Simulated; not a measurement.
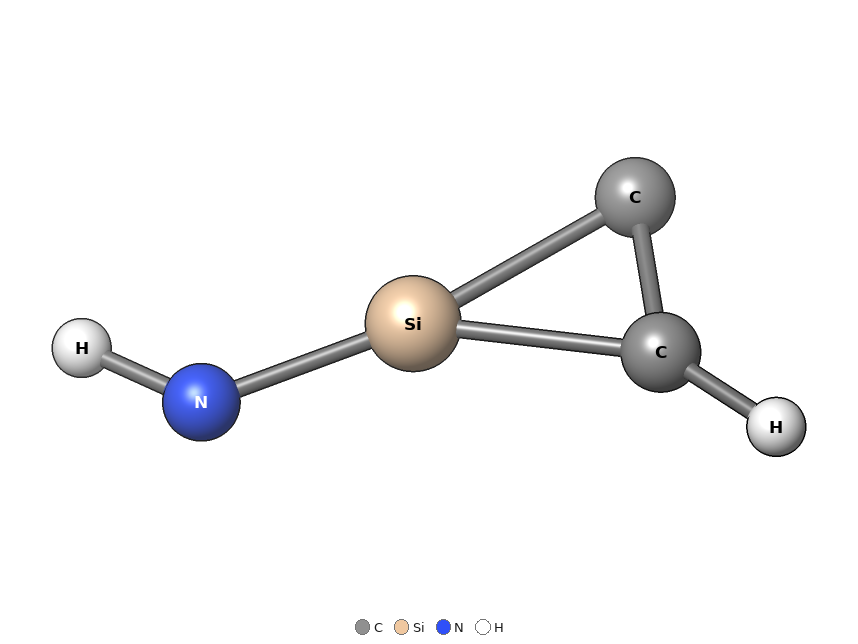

Charge 0, doublet. The computed structure is the end point of a PBE0-D4/def2-TZVP optimisation. No frequency run is at hand to confirm it as a minimum. Method: UHF-CCSD(T), frozen core/def2-TZVPP.

Estimate the ⟨S²⟩ of the determinant.

Answer. 0.783.

What is the T1 diagnostic?

Answer. 0.025.

Timing: the CCSD(T)/def2-TZVPP run behind this (6 atoms in its input) took 1.7 min (wall time) on 2 threads of Arm Neoverse V1. The host was shared with other jobs. The program was a development build.
